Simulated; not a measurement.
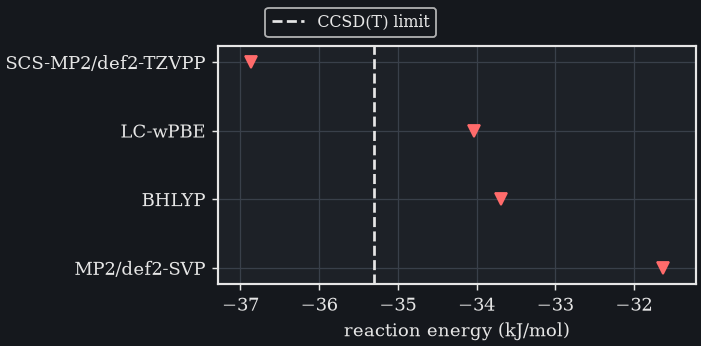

Electronic reaction energy of CH₇BSeSi (C[Se]B[SiH3]) + SiPH₅ ([SiH3]P) → Si₂PH₇ ([SiH3]P[SiH3]) + CH₅BSe (B[Se]C) (SMILES in brackets) at several levels (functionals in def2-TZVPP unless a basis is named), isolated molecules at PBE0-D4 triple-zeta geometries, minima by their frequencies, no zero-point or thermal terms. The line is frozen-core CCSD(T) at the basis limit (MP2 extrapolated from triple and quadruple zeta, plus CCSD(T) less MP2 in a smaller set). The distance of SCS-MP2/def2-TZVPP and MP2/def2-SVP to the limit includes basis error.

Which level comes closest to the line (CCSD(T) limit), and which misses most?

Answer. Closest LC-wPBE (−34.0 kJ/mol), against −35.3 kJ/mol; farthest MP2/def2-SVP (−31.6 kJ/mol).

What range do the values span, the line included?

Answer. From −36.9 kJ/mol (SCS-MP2/def2-TZVPP) to −31.6 kJ/mol (MP2/def2-SVP).

Known limits of this run: no scalar relativity up to krypton; outer-core shells are correlated without core-valence functions, which makes the correlated values less sure; one conformer of each flexible molecule.
